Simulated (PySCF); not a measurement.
NMR shielding calculation, with input and output: C$_{5}$H$_{12}$O

The run: NMR shielding calculation of C$_{5}$H$_{12}$O (neopentyl alcohol). Method and program: GIAO PBE/pcSseg-1 NMR shielding, non-relativistic, gas phase (PySCF 2.14.0).

The geometry comes from this level: GFN2-xTB, MD frame at 1015.5 fs, 300 K. Figures and captions count atoms from 1; the log counts them from 0 in places.

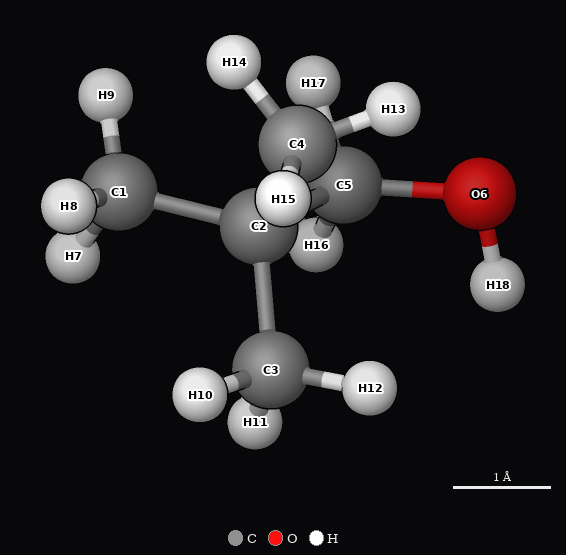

**Figure 1.** The structure as given in the input (ball-and-stick view, seen at a tilt; atoms are numbered from 1 in the order of the input).

Results in brief:

| quantity | value |
| --- | --- |
| outcome | converged |
| total energy | −272.561838 hartree |
| HOMO | −6.05 eV |
| LUMO | −0.11 eV |
| dipole moment | 1.54 D |
| isotropic shielding, C | 93.1 to 152.5 ppm |
| isotropic shielding, O | 269.3 ppm |
| isotropic shielding, H | 26.9 to 31.7 ppm |
| hardware | 1 CPU thread, shared host |
| wall time | 29 s |
| peak memory | 0.63 GiB |

Input file:
```
{"job": {"kind": "nmr", "xc": "PBE", "basis": "pcSseg-1", "pop": false}, "charge": 0, "multiplicity": 1}
C      0.480606     2.280756     0.006417
C      0.587642     0.811758     0.386610
C     -0.796674     0.159183     0.370981
C      1.182506     0.808741     1.789771
C      1.596177     0.089250    -0.560490
O      1.976671    -1.259475    -0.290763
H     -0.087945     2.442260    -0.950334
H     -0.062787     2.757014     0.755221
H      1.416693     2.763049    -0.071059
H     -1.490086     0.786790     0.956812
H     -1.096555     0.065761    -0.696221
H     -0.731070    -0.846578     0.888111
H      1.897469     0.008311     1.864085
H      1.732266     1.735371     1.873824
H      0.364059     0.785358     2.595302
H      1.169961     0.081766    -1.612757
H      2.499538     0.762287    -0.560126
H      1.275024    -1.793181    -0.805523
```

The first line tells a small driver script what to run in PySCF; the rest is the geometry in Å.

Launch command:
```bash
OMP_NUM_THREADS=1 python <driver script> task.json out
```

The program's output:
```
coarse grid: 13960 points
cycle   1  E = -272.3283633966  dE =  2.753e-01  |g| = 8.612e-01  |ddm| = 3.476e+00
cycle   2  E = -271.9678293412  dE =  3.605e-01  |g| = 1.545e+00  |ddm| = 2.457e+00
cycle   3  E = -272.4901547438  dE = -5.223e-01  |g| = 1.811e-01  |ddm| = 1.855e+00
cycle   4  E = -272.4958576967  dE = -5.703e-03  |g| = 6.730e-02  |ddm| = 2.181e-01
cycle   5  E = -272.4968330321  dE = -9.753e-04  |g| = 1.656e-02  |ddm| = 7.726e-02
cycle   6  E = -272.4968839648  dE = -5.093e-05  |g| = 7.255e-03  |ddm| = 2.224e-02
cycle   7  E = -272.4968957246  dE = -1.176e-05  |g| = 7.190e-04  |ddm| = 6.052e-03
cycle   8  E = -272.4968958359  dE = -1.114e-07  |g| = 2.185e-04  |ddm| = 1.143e-03
final grid: 131712 points
cycle   9  E = -272.5617572037  dE = -5.076e-05  |g| = 1.894e-02  |ddm| = 5.285e-02
cycle  10  E = -272.5615541694  dE =  2.030e-04  |g| = 3.617e-02  |ddm| = 4.861e-02
cycle  11  E = -272.5618349153  dE = -2.807e-04  |g| = 3.630e-03  |ddm| = 3.490e-02
cycle  12  E = -272.5618375375  dE = -2.622e-06  |g| = 5.199e-04  |ddm| = 3.473e-03
cycle  13  E = -272.5618375986  dE = -6.116e-08  |g| = 1.487e-04  |ddm| = 7.357e-04
cycle  14  E = -272.5618376031  dE = -4.472e-09  |g| = 4.375e-05  |ddm| = 1.616e-04
cycle  15  E = -272.5618376035  dE = -4.306e-10  |g| = 7.284e-06  |ddm| = 4.177e-05
```

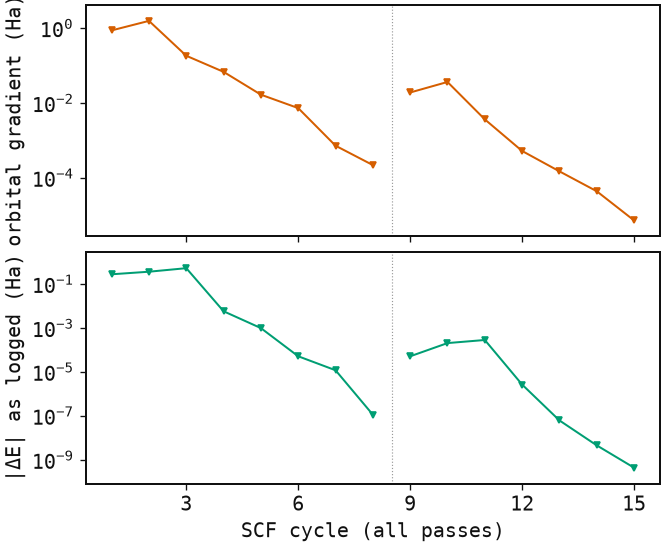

**Figure 2.** Convergence of the self-consistent field: orbital gradient and size of the energy change against the SCF cycle. The dotted line marks the change from a coarse to the final integration grid. The first 8 cycles use a coarse grid, the final grid takes over at cycle 9, and the field converges after 15 cycles in all.

```
converged SCF energy = -272.5618376035

GIAO shielding tensors (ppm)
atom      isotropic    diamagn.    paramagn.     s11        s22        s33       span
  0 C      151.253     248.318     -97.065    123.786    145.179    184.794     61.008
  1 C      145.369     246.271    -100.902    136.878    145.042    154.186     17.308
  2 C      146.241     248.319    -102.077    121.203    142.253    175.268     54.064
  3 C      152.450     247.867     -95.417    126.018    149.576    181.758     55.740
  4 C       93.103     244.475    -151.372     56.505    100.266    122.538     66.034
  5 O      269.288     389.303    -120.016    223.454    268.450    315.959     92.504
  6 H       30.351      30.344       0.007     26.361     27.805     36.887     10.526
  7 H       31.702      32.983      -1.281     28.532     29.784     36.788      8.256
  8 H       31.749      32.743      -0.994     28.363     29.214     37.669      9.307
  9 H       30.075      31.843      -1.768     26.961     28.304     34.959      7.999
 10 H       30.143      31.849      -1.706     26.579     27.569     36.281      9.703
 11 H       28.979      31.251      -2.271     25.788     27.212     33.939      8.152
 12 H       29.576      30.755      -1.179     24.979     29.208     34.540      9.561
 13 H       30.981      31.619      -0.638     26.360     30.189     36.393     10.033
 14 H       29.504      29.080       0.424     25.484     28.150     34.877      9.393
 15 H       26.940      30.859      -3.919     21.467     28.761     30.592      9.124
 16 H       27.442      30.417      -2.975     22.090     29.192     31.043      8.953
 17 H       28.804      30.563      -1.758     20.258     27.341     38.815     18.557
```

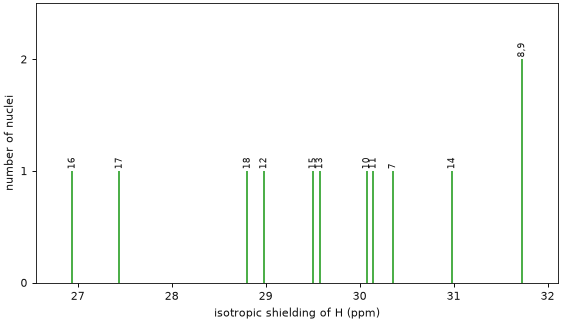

**Figure 3.** Isotropic shieldings of the hydrogen nuclei in this fixed geometry, labelled by atom number; shielding grows to the right, so chemical shift grows to the left. The least shielded is H16 (26.9 ppm), the most shielded H9 (31.7 ppm).

Hardware: one thread of Arm Neoverse V1. The machine was shared with other jobs.
